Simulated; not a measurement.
System: C5H5F6FeIP2 (FeCpI(PF3)2).

Input

```
crystal:
  periodic: [false, false, false]
  atoms:
    - {symbol: Fe, position_ang: [0.259755, 0.003074, -0.172307]}
    - {symbol: C, position_ang: [0.645651, -1.142450, 1.517694]}
    - {symbol: C, position_ang: [-0.728517, -0.731885, 1.474578]}
    - {symbol: C, position_ang: [-0.765159, 0.682385, 1.475637]}
    - {symbol: C, position_ang: [0.586576, 1.162341, 1.521370]}
    - {symbol: C, position_ang: [1.439501, 0.031251, 1.555750]}
    - {symbol: H, position_ang: [1.015122, -2.166592, 1.524115]}
    - {symbol: H, position_ang: [-1.597002, -1.388751, 1.445334]}
    - {symbol: H, position_ang: [-1.666243, 1.293886, 1.446727]}
    - {symbol: H, position_ang: [0.903290, 2.204053, 1.531914]}
    - {symbol: H, position_ang: [2.527137, 0.059466, 1.542612]}
    - {symbol: I, position_ang: [2.432784, 0.037118, -1.595867]}
    - {symbol: P, position_ang: [-0.436821, 1.556753, -1.354623]}
    - {symbol: F, position_ang: [0.268997, 2.970750, -1.253286]}
    - {symbol: F, position_ang: [-1.917432, 2.081121, -1.084152]}
    - {symbol: F, position_ang: [-0.542435, 1.456579, -2.925324]}
    - {symbol: P, position_ang: [-0.397670, -1.563587, -1.360843]}
    - {symbol: F, position_ang: [-0.511178, -1.457458, -2.930637]}
    - {symbol: F, position_ang: [-1.862843, -2.129586, -1.089405]}
    - {symbol: F, position_ang: [0.346477, -2.958459, -1.269276]}
basis:
  gaussian: {orbitals: def2-TZVP, initial_orbitals: start.molden}
hamiltonian: {xc: pbe0, dispersion: d4}
scf: {omitted_lower_state_checks: [starts]}
output: {orbitals: {seedname: orbitals}}
```

Run with:

```sh
dft run in.yaml --threads 6 --pin off --events-out ev --progress --plain --max-ram 7833MiB
```

Geometry: PBE0-D4/def2-SVP; core potentials replace the inner electrons of I.

These are results of RKS PBE0-D4/def2-TZVP, not measurements.

> What can the converged electron density and electron localisation function tell about the bonding?

C–C (1.41 Å): ρ at the midpoint is about 2 e/Å³; the ELF peaks at about 0.95 between the atoms, as expected for localised, covalent bonding.
C–H (1.09 Å): ρ is about 2.1 e/Å³ halfway; the ELF climbs to about 1 towards the hydrogen, as it does in any bond to H; a covalent bond by its length.

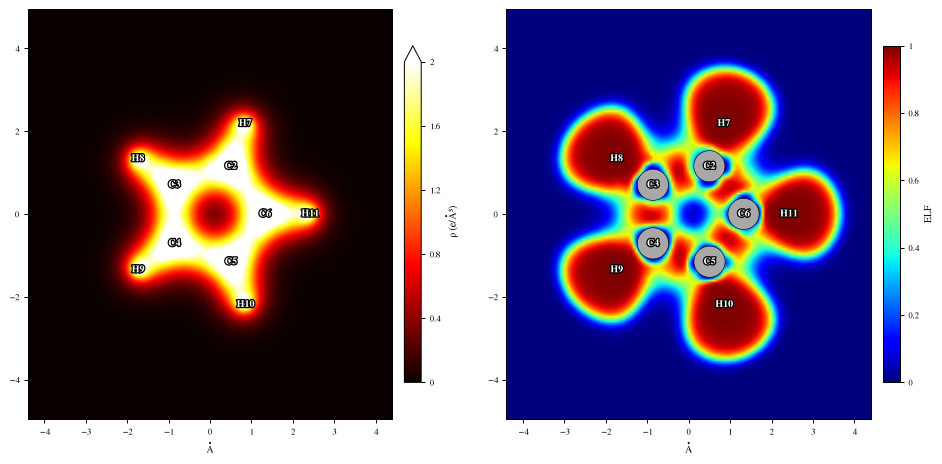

Computed electron density and electron localisation function on the plane of atoms C2, C6 and C5, in this order. Grey discs cover the atomic cores in the ELF map. 

Run time: the PBE0-D4/def2-TZVP single point behind this (20 atoms in its input) took 35 s of wall time on 6 threads of Intel Xeon at 2.7 GHz. The host was shared with other jobs. The program was a development build.
